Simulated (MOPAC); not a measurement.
BSiNH5Cl: frequency calculation (part 1 of 2)

The run: frequency calculation of BSiNH5Cl, SMILES BN[SiH2]Cl. Method and program: PM7, closed shell, dispersion built in (MOPAC 23.2.5).

The geometry was optimised with PM7.

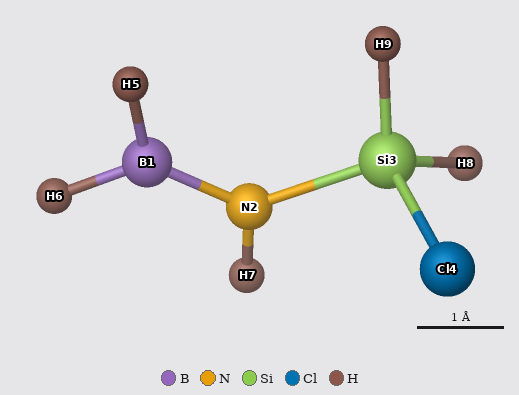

Figure 1. The structure as given in the input (ball-and-stick view, seen at a tilt; atoms are numbered from 1 in the order of the input). Bond lengths as drawn: B–H 1.18 to 1.19 Å, B–N 1.39 Å, Cl–Si 2.03 Å, H–N 1.03 Å, H–Si 1.46 Å and N–Si 1.78 Å.

Input (mol.mop)
```
PM7 FORCE THERMO(200,600,200) AUX(PRECISION=6) THREADS=1
job BClH5NSi

B     -0.029867 1     1.527814 1     0.031644 1
N     -0.084619 1     0.270479 1     0.612704 1
Si    -0.056530 1    -1.262054 1    -0.286908 1
Cl     1.841674 1    -1.988914 1    -0.277416 1
H     -0.039170 1     1.838256 1    -1.111546 1
H      0.019582 1     2.557357 1     0.616930 1
H     -0.076869 1     0.196840 1     1.639164 1
H     -0.931020 1    -2.225522 1     0.376011 1
H     -0.503796 1    -1.063829 1    -1.661410 1
```

Hardware: 1 thread of Arm Neoverse N1, 90 GiB of memory available, shared host.

Launch command:
```bash
mopac mol.mop
```

Output
```
MOPAC v23.2.5
PM7 CALCULATION RESULTS

 *  PM7        - The PM7 Hamiltonian to be used
 *  FORCE      - FORCE CALCULATION SPECIFIED
 *  THREADS=1  - MULTI-THREADING NOT USED
 *  AUX        - OUTPUT AUXILIARY INFORMATION
 *  THERMO     - THERMODYNAMIC QUANTITIES TO BE CALCULATED
PM7 FORCE THERMO(200,600,200) AUX(PRECISION=6) THREADS=1
 job BClH5NSi

   ATOM   CHEMICAL          X               Y               Z
  NUMBER   SYMBOL      (ANGSTROMS)     (ANGSTROMS)     (ANGSTROMS)

     1       B         -0.02986700  *   1.52781400  *   0.03164400  *
     2       N         -0.08461900  *   0.27047900  *   0.61270400  *
     3      Si         -0.05653000  *  -1.26205400  *  -0.28690800  *
     4      Cl          1.84167400  *  -1.98891400  *  -0.27741600  *
     5       H         -0.03917000  *   1.83825600  *  -1.11154600  *
     6       H          0.01958200  *   2.55735700  *   0.61693000  *
     7       H         -0.07686900  *   0.19684000  *   1.63916400  *
     8       H         -0.93102000  *  -2.22552200  *   0.37601100  *
     9       H         -0.50379600  *  -1.06382900  *  -1.66141000  *

          CARTESIAN COORDINATES

    NO.       ATOM           X           Y           Z

     1         B         -0.0299      1.5278      0.0316
     2         N         -0.0846      0.2705      0.6127
     3        Si         -0.0565     -1.2621     -0.2869
     4        Cl          1.8417     -1.9889     -0.2774
     5         H         -0.0392      1.8383     -1.1115
     6         H          0.0196      2.5574      0.6169
     7         H         -0.0769      0.1968      1.6392
     8         H         -0.9310     -2.2255      0.3760
     9         H         -0.5038     -1.0638     -1.6614

           Empirical Formula: H5 N B Si Cl  =     9 atoms

      MOLECULAR POINT GROUP   :   C1

      RHF CALCULATION, NO. OF DOUBLY OCCUPIED LEVELS = 12

          HEAT OF FORMATION =     -71.867307 KCALS/MOLE

          CARTESIAN COORDINATE DERIVATIVES

   NUMBER  ATOM         X            Y            Z

     1       B     -0.022740     0.003107    -0.008941
     2       N      0.015633     0.000786     0.001687
     3      Si     -0.001937     0.000340    -0.002341
     4      Cl     -0.002312    -0.001290     0.006151
     5       H     -0.005773     0.003647     0.004816
     6       H      0.002457     0.001531     0.000567
     7       H      0.011221    -0.009040     0.006003
     8       H      0.003783     0.000130    -0.007842
     9       H     -0.000333     0.000786    -0.000102

 DIPOLE           X         Y         Z       TOTAL
 POINT-CHG.     0.406     0.201    -2.547     2.587
 HYBRID         0.338    -0.852     0.757     1.188
 SUM            0.744    -0.651    -1.790     2.045

          GRADIENT NORM =   0.03616

          MOLECULAR WEIGHT =   93.39

          ROTATIONAL CONSTANTS IN CM(-1)

          A =    0.33722346   B =    0.07942485   C =    0.07083068

           PRINCIPAL MOMENTS OF INERTIA IN UNITS OF 10**(-40)*GRAM-CM**2

          A =       83.0095   B =      352.4432   C =      395.2066

          ORIENTATION OF MOLECULE IN FORCE CALCULATION

    NO.       ATOM         X         Y         Z

     1          B      -2.1239   -1.1714   -0.7100
     2          N      -0.7377   -1.1714   -0.7100
     3         Si       0.2741    0.2897   -0.7100
     4         Cl       0.8624    0.6753    1.1971
     5          H      -2.8843   -0.2667   -0.7916
     6          H      -2.8144   -2.1325   -0.6429
     7          H      -0.2410   -2.0700   -0.6406
     8          H       1.4605    0.0537   -1.5281
     9          H      -0.4642    1.4308   -1.2405

    FIRST DERIVATIVES WILL BE USED IN THE CALCULATION OF SECOND DERIVATIVES

          ESTIMATED TIME TO COMPLETE CALCULATION =        0.63 SECONDS

    FOR POINT-GROUP C1   THERE ARE   1 UNIQUE SYMMETRY FUNCTIONS.

 STEP:   1 TIME =     0.01 SECS, INTEGRAL =      0.01 TIME LEFT: 172799.98
 STEP:   2 TIME =     0.01 SECS, INTEGRAL =      0.02 TIME LEFT: 172799.96
 STEP:   3 TIME =     0.01 SECS, INTEGRAL =      0.04 TIME LEFT: 172799.95
 STEP:   4 TIME =     0.01 SECS, INTEGRAL =      0.05 TIME LEFT: 172799.94
 STEP:   5 TIME =     0.01 SECS, INTEGRAL =      0.06 TIME LEFT: 172799.93
 STEP:   6 TIME =     0.01 SECS, INTEGRAL =      0.07 TIME LEFT: 172799.92
 STEP:   7 TIME =     0.01 SECS, INTEGRAL =      0.08 TIME LEFT: 172799.91
 STEP:   8 TIME =     0.01 SECS, INTEGRAL =      0.09 TIME LEFT: 172799.89
 STEP:   9 TIME =     0.01 SECS, INTEGRAL =      0.11 TIME LEFT: 172799.88
 STEP:  10 TIME =     0.01 SECS, INTEGRAL =      0.12 TIME LEFT: 172799.87
 STEP:  11 TIME =     0.01 SECS, INTEGRAL =      0.12 TIME LEFT: 172799.86
 STEP:  12 TIME =     0.01 SECS, INTEGRAL =      0.14 TIME LEFT: 172799.85
 STEP:  13 TIME =     0.01 SECS, INTEGRAL =      0.15 TIME LEFT: 172799.84
 STEP:  14 TIME =     0.01 SECS, INTEGRAL =      0.16 TIME LEFT: 172799.83
 STEP:  15 TIME =     0.01 SECS, INTEGRAL =      0.17 TIME LEFT: 172799.82
 STEP:  16 TIME =     0.01 SECS, INTEGRAL =      0.18 TIME LEFT: 172799.81
 STEP:  17 TIME =     0.01 SECS, INTEGRAL =      0.19 TIME LEFT: 172799.80
 STEP:  18 TIME =     0.01 SECS, INTEGRAL =      0.20 TIME LEFT: 172799.79
 STEP:  19 TIME =     0.01 SECS, INTEGRAL =      0.21 TIME LEFT: 172799.77
 STEP:  20 TIME =     0.01 SECS, INTEGRAL =      0.23 TIME LEFT: 172799.76
 STEP:  21 TIME =     0.01 SECS, INTEGRAL =      0.23 TIME LEFT: 172799.75
 STEP:  22 TIME =     0.01 SECS, INTEGRAL =      0.25 TIME LEFT: 172799.74
 STEP:  23 TIME =     0.01 SECS, INTEGRAL =      0.26 TIME LEFT: 172799.73
 STEP:  24 TIME =     0.01 SECS, INTEGRAL =      0.27 TIME LEFT: 172799.72
 STEP:  25 TIME =     0.01 SECS, INTEGRAL =      0.28 TIME LEFT: 172799.71
 STEP:  26 TIME =     0.01 SECS, INTEGRAL =      0.29 TIME LEFT: 172799.70
 STEP:  27 TIME =     0.01 SECS, INTEGRAL =      0.30 TIME LEFT: 172799.69

(To convert to Hartree/Bohr^2, multiply by (10^(-21) x N x a0^2)/(4.184 x 627.51) =  0.0642)

           FORCE MATRIX IN MILLIDYNES/ANGSTROM

                  B  1       N  2      Si  3      Cl  4       H  5       H  6
 ------------------------------------------------------------------------------
     B    1   9.922482
     N    2   4.487981  10.126591
    Si    3   0.824343   3.091178   8.563800
    Cl    4   0.098978   0.395340   2.620108   3.157739
     H    5   3.462900   0.430671   0.064806   0.007060   3.818487
     H    6   3.441367   0.486860   0.074506   0.008166   0.166746   3.826591
     H    7   0.698139   3.562605   0.607551   0.024375   0.108777   0.071183
     H    8   0.028244   0.302880   2.845390   0.233987   0.005620   0.005145
     H    9   0.025992   0.240938   2.864306   0.221836   0.007526   0.004210

                  H  7       H  8       H  9
 ------------------------------------------
     H    7   4.258461
     H    8   0.023369   3.068374
     H    9   0.028935   0.153004   3.074265

          HEAT OF FORMATION =     -71.867307 KCALS/MOLE

          ZERO POINT ENERGY      33.922 KCAL/MOL

           NORMAL COORDINATE ANALYSIS (Total motion = 1 Angstrom)

   Root No.       1         2         3         4         5         6         7         8

                 1 A       2 A       3 A       4 A       5 A       6 A       7 A       8 A

                  57.0     194.3     307.3     407.6     559.5     566.6     699.8     751.3

           1    0.0191    0.0307    0.0487   -0.0086   -0.0273   -0.0040   -0.0242    0.0422
           2    0.0303    0.0115    0.0755   -0.0006   -0.0042    0.0023    0.0043    0.0696
           3    0.1107    0.0258   -0.0045    0.0136   -0.0006    0.0025    0.0023    0.0039
           4    0.0201    0.0277    0.0479   -0.0035   -0.0175   -0.0052   -0.0087    0.0310
           5    0.0035    0.0288   -0.0613   -0.0079    0.0043    0.0366    0.0030    0.0773
           6   -0.0590    0.0859    0.0066   -0.0773    0.0119   -0.0119   -0.0009   -0.0028
           7    0.0322    0.0130   -0.0338   -0.0081    0.0375    0.0494    0.0129   -0.0370
           8   -0.0051    0.0390   -0.0107   -0.0087   -0.0214   -0.0101    0.0010   -0.0540
           9   -0.0221   -0.0421    0.0089   -0.0004   -0.0412    0.1092    0.0022   -0.0054
          10   -0.0441   -0.0336   -0.0041    0.0110   -0.0036   -0.0324    0.0038    0.0010
          11   -0.0085   -0.0488    0.0003    0.0091    0.0121   -0.0103   -0.0036    0.0006
          12    0.0021   -0.0130   -0.0082    0.0187    0.0286   -0.0881   -0.0028    0.0047
          13    0.0276    0.0209    0.1509   -0.0060   -0.0471   -0.0523   -0.0603   -0.1275
          14    0.0523   -0.0156    0.1644   -0.0247   -0.0204   -0.0486   -0.0247   -0.0869
          15    0.2727   -0.1805   -0.0113   -0.2750    0.0198   -0.0829    0.0401   -0.0091
          16    0.0085    0.0406   -0.0753   -0.0064   -0.0078    0.0557    0.0069    0.3470
          17    0.0385    0.0144    0.1659    0.0242   -0.0218   -0.0357   -0.0232   -0.1657
          18    0.1169    0.1713   -0.0150    0.3937   -0.0376    0.1038   -0.0392   -0.0351
          19    0.0122    0.0395    0.0175   -0.0107   -0.0433   -0.0205   -0.0446    0.0006
          20   -0.0097    0.0478   -0.0696    0.0007   -0.0114    0.0244   -0.0109    0.0485
          21   -0.1888    0.2642    0.0064    0.1096   -0.0032   -0.0131    0.0481    0.0127
          22    0.0580    0.0073   -0.0496    0.0213   -0.0979   -0.0587    0.1877   -0.0315
          23   -0.0191    0.0343    0.1213    0.0445    0.2125    0.1539    0.2983   -0.0620
          24    0.0203   -0.0469   -0.0503    0.0269   -0.2876   -0.0931    0.1719    0.0052
          25    0.0644   -0.0024   -0.1442   -0.0199   -0.1871   -0.0469   -0.2044   -0.0751
          26    0.0036    0.0236   -0.0525   -0.0034   -0.0043    0.0186   -0.2300   -0.0714
          27   -0.0488   -0.0495    0.0673    0.0270    0.2898    0.2807   -0.1979    0.0085

   Root No.       9        10        11        12        13        14        15        16

                 9 A      10 A      11 A      12 A      13 A      14 A      15 A      16 A

                 783.6     792.4     814.6     837.9     904.3     921.1    1218.1    1341.5

           1   -0.0055    0.0021   -0.0016    0.0008   -0.0392    0.0337    0.1987    0.0072
           2   -0.0017   -0.0013   -0.0015   -0.0007   -0.0379   -0.0643   -0.0142    0.0347
           3    0.0283   -0.0728   -0.0010    0.0401    0.0004    0.0026    0.0027   -0.0023
           4    0.0038    0.0023    0.0038   -0.0005   -0.0119    0.0156   -0.1668   -0.0674
           5   -0.0010    0.0014    0.0050   -0.0064    0.0250    0.0988   -0.0007   -0.0430
           6    0.0023    0.0045    0.0040   -0.0610   -0.0015   -0.0026   -0.0029    0.0016
           7   -0.0097   -0.0031   -0.0168    0.0038    0.0009   -0.0144    0.0040    0.0069
           8   -0.0092   -0.0034   -0.0241    0.0047   -0.0034   -0.0355    0.0041   -0.0053
           9   -0.0184   -0.0036    0.0040    0.0083    0.0004   -0.0005   -0.0031   -0.0003
          10    0.0001   -0.0004    0.0012   -0.0008   -0.0002   -0.0001    0.0010    0.0002
          11    0.0013    0.0004    0.0019    0.0003   -0.0003   -0.0001    0.0012    0.0006
          12   -0.0068   -0.0020    0.0020   -0.0005   -0.0000    0.0009    0.0017    0.0003
          13    0.0161   -0.0156    0.0128    0.0058    0.4154    0.1030    0.1632   -0.0350
          14    0.0084    0.0201    0.0137    0.0071    0.3573    0.0115   -0.0565    0.0031
          15   -0.0732    0.3414    0.0275    0.0734   -0.0137    0.0109    0.0034   -0.0007
          16   -0.0103    0.0146    0.0191   -0.0157    0.1874   -0.3297    0.1012    0.0667
          17   -0.0080    0.0095   -0.0175   -0.0071   -0.1948    0.2192    0.0604   -0.0131
          18   -0.1213    0.2211   -0.0102   -0.2338    0.0215   -0.0131   -0.0037    0.0007
          19    0.0008   -0.0028   -0.0009   -0.0009    0.0090    0.1172   -0.2395    0.6201
          20   -0.0018    0.0091    0.0015    0.0297    0.0356    0.1352   -0.0629    0.3407
          21    0.0354    0.1620    0.0431    0.4484    0.0045   -0.0026    0.0057   -0.0136
          22    0.2107    0.0468   -0.0199   -0.0620    0.0009   -0.0007    0.0283    0.0167
          23    0.0712   -0.0045    0.3865   -0.0616    0.0008    0.0126    0.0610    0.0391
          24    0.2829    0.0705   -0.1312   -0.0707    0.0001    0.0046    0.0251    0.0084
          25    0.0557    0.0016    0.3815   -0.0057   -0.0436   -0.0641   -0.0127   -0.0089
          26    0.1731    0.0430    0.1663   -0.0110   -0.0351   -0.0699    0.0035   -0.0181
          27    0.2923    0.0934   -0.1562   -0.0118   -0.0073   -0.0092    0.0075    0.0059

   Root No.      17        18        19        20        21

                17 A      18 A      19 A      20 A      21 A

                2295.7    2304.8    2626.9    2632.6    2711.7

           1    0.0006   -0.0000    0.0137   -0.0521    0.0109
           2    0.0000    0.0003   -0.0582   -0.0157   -0.0109
           3    0.0000    0.0000    0.0048    0.0006    0.0010
           4   -0.0009   -0.0006   -0.0033    0.0019    0.0254
           5   -0.0001   -0.0004    0.0031   -0.0034   -0.0443
           6    0.0003    0.0004   -0.0002    0.0003    0.0032
           7   -0.0226   -0.0020    0.0002    0.0000   -0.0004
           8    0.0142   -0.0126    0.0003   -0.0001   -0.0022
           9    0.0054    0.0146    0.0000    0.0000   -0.0000
          10   -0.0002    0.0000    0.0000   -0.0000    0.0001
          11    0.0002   -0.0001    0.0000   -0.0000   -0.0000
          12    0.0001    0.0003    0.0000   -0.0000    0.0001
          13   -0.0003   -0.0002   -0.3467    0.2218   -0.0729
          14    0.0007   -0.0005    0.3882   -0.2646    0.0813
          15   -0.0003    0.0001   -0.0353    0.0238   -0.0077
          16    0.0010   -0.0003    0.2045    0.3285    0.0068
          17    0.0008   -0.0015    0.2582    0.4423    0.0079
          18    0.0002    0.0002   -0.0178   -0.0309   -0.0003
          19   -0.0040    0.0060    0.0345   -0.0175   -0.3899
          20    0.0039   -0.0015   -0.0747    0.0381    0.6995
          21   -0.0017    0.0004    0.0052   -0.0028   -0.0487
          22    0.4465    0.3406    0.0001    0.0003   -0.0014
          23   -0.0833   -0.0734    0.0000    0.0001    0.0001
          24   -0.3132   -0.2278    0.0000   -0.0003    0.0015
          25    0.2008   -0.2846   -0.0003   -0.0002   -0.0015
          26   -0.3231    0.4334    0.0010    0.0011    0.0064
          27    0.1563   -0.1966   -0.0004   -0.0006   -0.0015

           MASS-WEIGHTED COORDINATE ANALYSIS (NORMAL COORDINATES)

   Root No.       1         2         3         4         5         6         7         8

                 1 A       2 A       3 A       4 A       5 A       6 A       7 A       8 A

                  57.0     194.3     307.3     407.6     559.5     566.6     699.8     751.3

           1    0.0930    0.1404    0.2702   -0.0469   -0.1394   -0.0140   -0.1415    0.1993
           2    0.1475    0.0525    0.4193   -0.0031   -0.0215    0.0080    0.0252    0.3291
           3    0.5386    0.1180   -0.0250    0.0745   -0.0030    0.0087    0.0136    0.0184
           4    0.1111    0.1440    0.3027   -0.0220   -0.1018   -0.0206   -0.0577    0.1667
           5    0.0196    0.1499   -0.3874   -0.0495    0.0247    0.1451    0.0199    0.4160
           6   -0.3266    0.4467    0.0415   -0.4814    0.0690   -0.0470   -0.0059   -0.0153
           7    0.2522    0.0955   -0.3022   -0.0714    0.3085    0.2774    0.1216   -0.2822
           8   -0.0397    0.2875   -0.0958   -0.0769   -0.1759   -0.0568    0.0098   -0.4116
           9   -0.1730   -0.3101    0.0800   -0.0039   -0.3386    0.6132    0.0208   -0.0411
          10   -0.3884   -0.2780   -0.0417    0.1093   -0.0329   -0.2042    0.0407    0.0088
          11   -0.0749   -0.4037    0.0030    0.0896    0.1123   -0.0653   -0.0380    0.0053
          12    0.0187   -0.1072   -0.0827    0.1855    0.2646   -0.5561   -0.0292    0.0404
          13    0.0410    0.0291    0.2558   -0.0101   -0.0733   -0.0556   -0.1077   -0.1840
          14    0.0778   -0.0218    0.2787   -0.0413   -0.0317   -0.0517   -0.0441   -0.1255
          15    0.4051   -0.2517   -0.0192   -0.4591    0.0309   -0.0882    0.0716   -0.0131
          16    0.0126    0.0567   -0.1276   -0.0106   -0.0122    0.0592    0.0124    0.5007
          17    0.0572    0.0201    0.2812    0.0405   -0.0340   -0.0379   -0.0414   -0.2391
          18    0.1737    0.2390   -0.0254    0.6573   -0.0586    0.1104   -0.0700   -0.0507
          19    0.0182    0.0551    0.0296   -0.0178   -0.0675   -0.0218   -0.0796    0.0008
          20   -0.0144    0.0667   -0.1179    0.0012   -0.0178    0.0259   -0.0195    0.0700
          21   -0.2805    0.3685    0.0108    0.1829   -0.0049   -0.0139    0.0858    0.0183
          22    0.0861    0.0102   -0.0840    0.0356   -0.1526   -0.0624    0.3351   -0.0454
          23   -0.0284    0.0478    0.2055    0.0743    0.3311    0.1637    0.5326   -0.0895
          24    0.0301   -0.0654   -0.0852    0.0450   -0.4482   -0.0990    0.3068    0.0075
          25    0.0956   -0.0034   -0.2445   -0.0333   -0.2916   -0.0499   -0.3649   -0.1084
          26    0.0053    0.0329   -0.0889   -0.0056   -0.0067    0.0197   -0.4106   -0.1031
          27   -0.0726   -0.0690    0.1141    0.0450    0.4517    0.2987   -0.3533    0.0122

   Root No.       9        10        11        12        13        14        15        16

                 9 A      10 A      11 A      12 A      13 A      14 A      15 A      16 A

                 783.6     792.4     814.6     837.9     904.3     921.1    1218.1    1341.5
```

The MOPAC run behind this (9 atoms in its input) took 0.34 s of wall time on one thread of Arm Neoverse N1. The machine was shared with other jobs.
